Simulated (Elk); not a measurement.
# Single-point calculation, with input and output: Si

- system: Si (2 atoms in the cell)
- method: DFT, PBE, all-electron APW+lo, Dirac cores, scalar-relativistic bands (Elk 11.2.3 (patched build))

The structure was built on a prototype by a generator; it need not be a known phase.

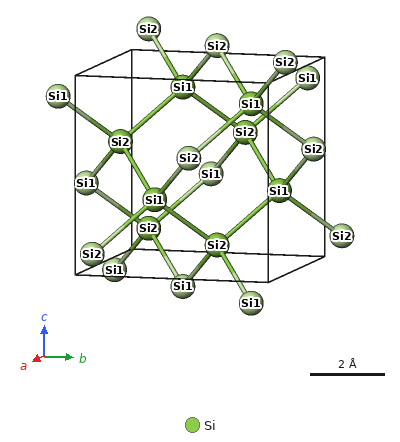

The input geometry (ball-and-stick view of the cell 4 times as large as that of the calculation, set on its symmetry axes, seen slightly off an axis; neighbours outside the cell are drawn fainter; atoms are numbered from 1 in the order of the input). Near neighbours in the crystal (not all of them lie inside the picture): Si has 4 Si at 2.37 Å.

Input (elk.in)
```
tasks
  0

xctype
  20

rgkmax
  7.0

gmaxvr
  12.0

lmaxapw
  8

lmaxo
  6

lmaxi
  3

nrmtscf
  1.5

nempty
  10

epspot
  1e-06

epsengy
  1e-05

maxscl
  50

lradstp
  4

swidth
  0.001

sppath
  './'

avec
  0.00000000000 5.16929212698 5.16929212698
  5.16929212698 0.00000000000 5.16929212698
  5.16929212698 5.16929212698 0.00000000000

atoms
  1
  'si_paw.in'
  2
  0.875000000000 0.875000000000 0.875000000000   0.000 0.000 0.000
  0.125000000000 0.125000000000 0.125000000000   0.000 0.000 0.000

ngridk
  7 7 7
```

Hardware: 1 thread of Intel Xeon (Granite Rapids), 64 GiB of memory available, shared host.

Run as:
```bash
OMP_NUM_THREADS=1 elk
```

Standard output
```
┌─────────────────────────────────┐
│ Elk code version 11.2.3 started │
└─────────────────────────────────┘

Info(readinput): the functional depends on the density's gradient
 twice the muffin-tin radial points are taken where nrmtscf is not given

Error(readspecies): error opening species file ./si_paw.in
```

What the run reported

```tsv
quantity	value
outcome	refused by the program
space group (tolerance 0.01 Å)	Fd-3m (227)
```

Some settings of this run were drawn to be unusual or wrong. The program refused the input: “Error(readspecies): error opening species file ./si_paw.in”

Timing: the Elk run behind this (2 atoms in its input) lasted 0.01 s of wall time on one thread of Intel Xeon 6975P-C (Granite Rapids). The machine was shared, so the time is rough.
